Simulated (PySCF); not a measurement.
**C₆H₈CuNO₂ (SMILES CC1=CC(C)=[NH]->[Cu](<-[C-]#[O+])[O]1): density, localisation and related maps**

Input file:

```
{"job": {"kind": "uv", "xc": "CAM-B3LYP", "basis": "def2-SVPD", "ip": false, "nstates": 15}, "charge": 0, "multiplicity": 1}
Cu    -0.948829    -2.023941     0.009270
O      0.938795    -1.531020    -0.005976
C      1.346228    -0.332090    -0.005847
C      2.843732    -0.164277    -0.017926
C      0.536916     0.815776     0.004717
C     -0.874407     0.841665     0.014938
C     -1.550941     2.189408     0.017668
N     -1.638649    -0.232300     0.019170
H      3.161535     0.886079    -0.020676
H      3.268398    -0.671366     0.862337
H      3.254630    -0.672603    -0.903905
H      1.045321     1.779775     0.003160
H     -0.831703     3.017201     0.041835
H     -2.214373     2.279054     0.892592
H     -2.176495     2.299729    -0.882655
H     -2.627682     0.001025     0.025422
C     -1.583871    -3.704708     0.011544
O     -2.004923    -4.760486     0.012072
```

Command:

```sh
OMP_NUM_THREADS=2 python probes_run.py task.json out
```

Geometry: PBE0-D3(BJ)/def2-SVP.

The calculation used PySCF 2.14.0, CAM-B3LYP/def2-SVPD, SCF density, gas phase.

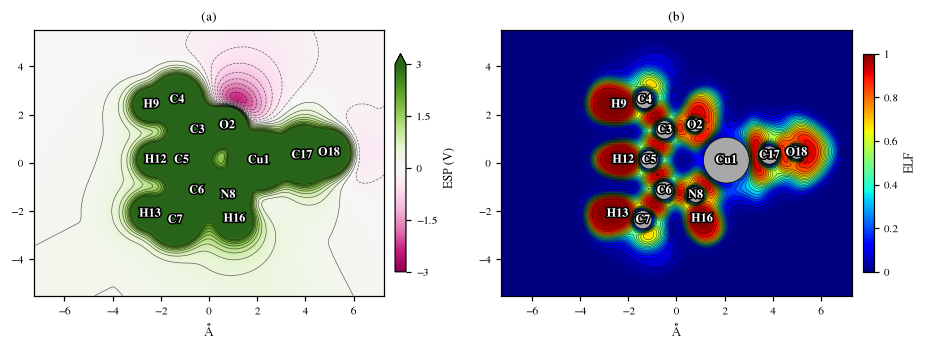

Figure 1. (a) electrostatic potential; (b) ELF on the plane of atoms O2, Cu1 and N8. Grey discs cover the atomic cores in the ELF map.

Question: What does the map show?

Answer:
- The section cuts through Cu, O, C, N and H sites.
- C–O (1.14 Å): the ELF peaks at about 0.90 between the atoms: a multiple bond.
- C–N (1.32 Å): the ELF peaks at about 0.90 between the atoms, as expected for localised, covalent bonding.
- C–C (1.40 Å): the ELF peaks at about 0.95 between the atoms (a covalent bond).
- C–Cu (1.80 Å): the ELF peaks at about 0.90 in the valence shell of C, 0.6 Å from its nucleus, and is about 0.20 at the midpoint.
- Cu–N (1.92 Å): the ELF peaks at about 0.90 in the valence shell of N, 0.6 Å from its nucleus, and is about 0.20 at the midpoint.
- The ELF also peaks beside O18, away from the bonds: lone-pair regions.
- In this plane, outside the dense part of the molecule, the potential is most negative (−2.3 V) near O2.

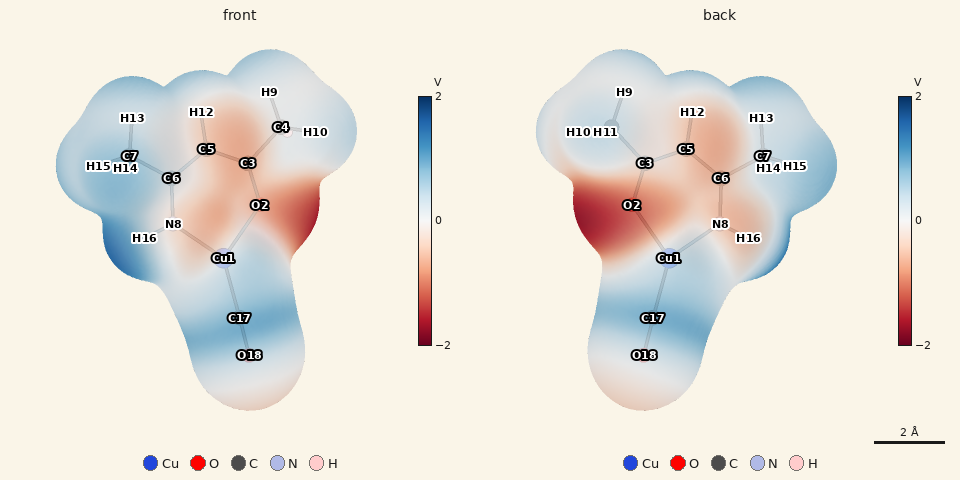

Figure 2. The electrostatic potential painted on the density surface at 0.002 e/bohr³, seen from the front and from behind; the colour scale runs from red (negative) to blue (positive).

Question: Which sites attract a positive test charge, and which a negative one?

Answer: A positive charge is drawn to the negative regions and a negative charge to the positive ones. The most negative region (about −1.7 V) lies over O2, the most positive (about +1.5 V) over H16. O2 is a likely acceptor of a hydrogen bond.

Question: How polar is the molecule by this calculation?

Answer: Its dipole moment is 2.10 D.

The TDDFT CAM-B3LYP/def2-SVPD run behind this (18 atoms in its input) took 2.8 min of wall time on 2 threads of Intel Xeon Platinum 8175M, with a peak memory of 1.9 GiB. The host was shared with other jobs, which can slow a run.
